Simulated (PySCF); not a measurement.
**CH6Cl2OSi3: density, localisation and related maps**

Input file:

```
{"job": {"xc": "WP04", "basis": "pcSseg-1", "solvent": "dimethylsulfoxide", "kind": "nmr", "pop": true}, "charge": 0, "multiplicity": 1}
C      1.644336    -0.031899    -1.621440
O      0.869612    -0.767506    -0.726326
Si     0.560015    -0.514327     0.851547
Si    -1.734813    -0.945701     1.132412
Cl    -2.762119    -2.248086    -0.059622
Si    -1.011390     1.331733     1.006564
Cl    -1.358911     2.231621    -0.830783
H      1.727033    -0.600419    -2.548107
H      1.163809     0.926770    -1.828127
H      2.644117     0.154254    -1.222115
H      1.888094    -0.329126     1.489121
H     -1.935769    -1.521706     2.474549
H     -1.698402     2.314879     1.864599
```

Command:

```sh
OMP_NUM_THREADS=1 python ens_run.py task.json out
```

Geometry: GFN2-xTB.

Level of theory: WP04/pcSseg-1, SCF density, in a dimethylsulfoxide solvent model, non-relativistic (PySCF 2.14.0).

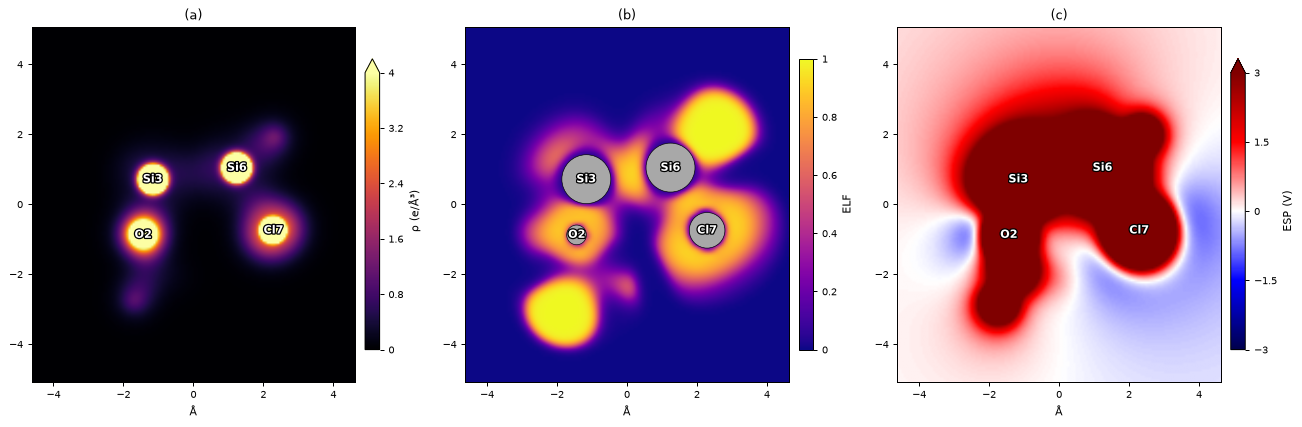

Figure 1. (a) total electron density; (b) ELF; (c) molecular electrostatic potential on the plane of atoms Si3, Si6 and Cl7. Grey discs cover the atomic cores in the ELF map.

**What does the map show?**

Atoms in the plane: O, Si and Cl. Si–O (1.63 Å): ρ is about 1.1 e/Å³ halfway; the ELF peaks at about 0.85 between the atoms: a short, strongly polar bond. The ELF also peaks beside O2 and Cl7, away from the bonds: lone-pair regions. In this plane, outside the dense part of the molecule, the potential is most negative (−0.8 V) near Cl7.

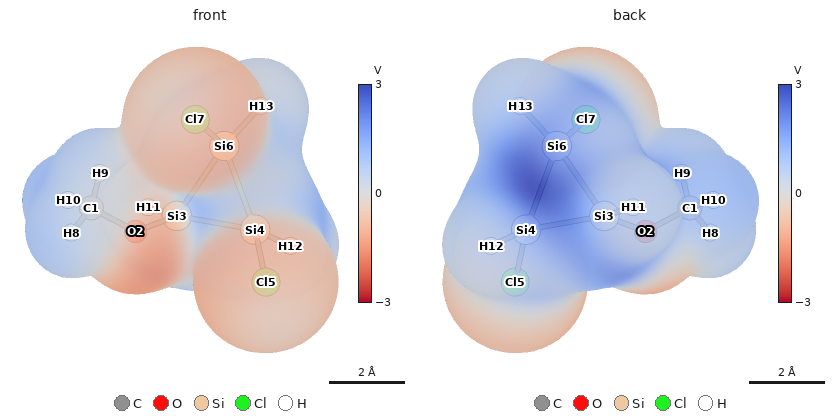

Figure 2. The electrostatic potential painted on the density surface at 0.002 e/bohr³, seen from the front and from behind; the colour scale runs from red (negative) to blue (positive).

**Where is the surface potential most negative and most positive?**

The most negative region (about −1.4 V, or −32 kcal/mol for a unit charge) lies over O2, the most positive (about +2.8 V, or +65 kcal/mol for a unit charge) over Si3, Si4 and Si6. O2 is a likely acceptor of a hydrogen bond.

**How polar is the molecule by this calculation?**

Its dipole moment is 4.41 D.

Timing: the WP04/pcSseg-1 NMR shielding run behind this (13 atoms in its input) took 1.7 min (wall time) on one thread of Intel Xeon at 2.5 GHz, with a peak memory of 1 GiB. The host was shared, so the time is rough.
